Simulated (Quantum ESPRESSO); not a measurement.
ZnH2 (invented, CdI2 type), space group P-3m1: infrared spectrum.

Method: DFT PBEsol, scalar-relativistic, plane waves, GBRV ultrasoft pseudopotentials (Quantum ESPRESSO 7.5). Run with cutoff 45 Ry, 9×9×6 k-mesh, fixed occupations, acoustic sum rule “simple”. Semilocal functionals usually give gaps that are too small, and light masses that are too light along with them. The structure was built on a prototype and is not known to exist; its stability against other structures was not tested.

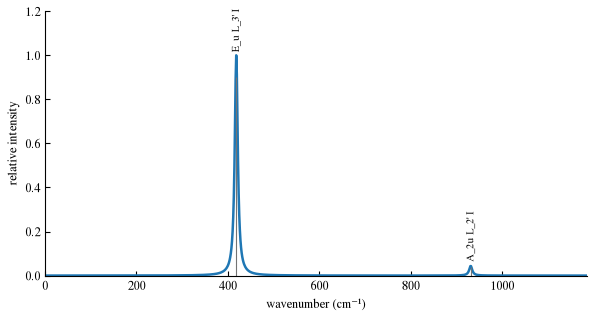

The infrared spectrum, broadened with Lorentzians of width 8 cm⁻¹; bars mark the lines.

Question: Describe the result.

3 atoms give 6 optical modes at Γ; symmetry groups them and decides which can show, and 2 distinct lines are stronger than 1 % of the strongest. The crystal has an inversion centre, so only odd (u) modes absorb infrared light. The strongest infrared line lies at 419 cm⁻¹ (E_u L_3' I).

Each mode apart, no LO-TO term. Lines of the infrared spectrum (strongest = 100):

```
position (cm⁻¹)  lines merged        label  IR intensity, relative
            419             2   E_u L_3' I                     100
            931             1  A_2u L_2' I                     4.4
            989             2    E_g L_3 R                     0.0
           1139             1   A_1g L_1 R                     0.0
```

Wall times in the study that this comes from, which may hold more runs than are used here (PBEsol, ZnH2, 3 atoms, cutoff 45 Ry), on shared hosts:

| program | run | k-mesh | dense mesh | hardware | runs | wall time |
| --- | --- | --- | --- | --- | --- | --- |
| Quantum ESPRESSO's pw.x | SCF | 6×6×4 | – | 4 MPI ranks of Intel Xeon Platinum 8375C at 2.90GHz (Ice Lake) | 1 | 3.2 s |
| Quantum ESPRESSO's pw.x | cell relaxation | 9×9×6 | – | 4 MPI ranks of Intel Xeon Platinum 8375C at 2.90GHz (Ice Lake) | 1 | 89 s |
| Quantum ESPRESSO's pw.x | SCF | 9×9×6 | – | 4 MPI ranks of Intel Xeon Platinum 8375C at 2.90GHz (Ice Lake) | 1 | 5.7 s |
| Quantum ESPRESSO's pw.x | states at fixed density | 18×18×10 | 18×18×10 | 4 MPI ranks of Intel Xeon Platinum 8375C at 2.90GHz (Ice Lake) | 1 | 11 s |
| Quantum ESPRESSO's pw.x | bands at fixed density | – | – | 4 MPI ranks of Intel Xeon Platinum 8375C at 2.90GHz (Ice Lake) | 10 | 1.8 to 5.5 s each |
| Quantum ESPRESSO's pw.x | relaxation of atoms | 9×9×4 | – | 4 MPI ranks of Intel Xeon Platinum 8375C at 2.90GHz (Ice Lake) | 6 | 11 to 20 s each |
| Quantum ESPRESSO's ph.x | phonons by linear response | 9×9×6 | – | 4 MPI ranks of Intel Xeon Platinum 8375C at 2.90GHz (Ice Lake) | 1 | 77 s |
| Quantum ESPRESSO's dynmat.x | zone-centre modes, IR and Raman | 9×9×6 | – | 1 thread of Intel Xeon Platinum 8375C at 2.90GHz (Ice Lake) | 3 | 0.66 s each |

Each time is that of one step. Some steps read the files of earlier runs, which need not all be listed here.

[Launcher and loader lines and one remark on files are left out of these logs.]

[Logs are printed without paths, hosts, clocks, repeated set-up lines and the standing remarks that a program may print on its own settings, such as how far it seeks lower states.]

[Hosts, paths, dates, database ids (printed as entryN), source tags and the programs' standing remarks are cut or masked in the printed files.]
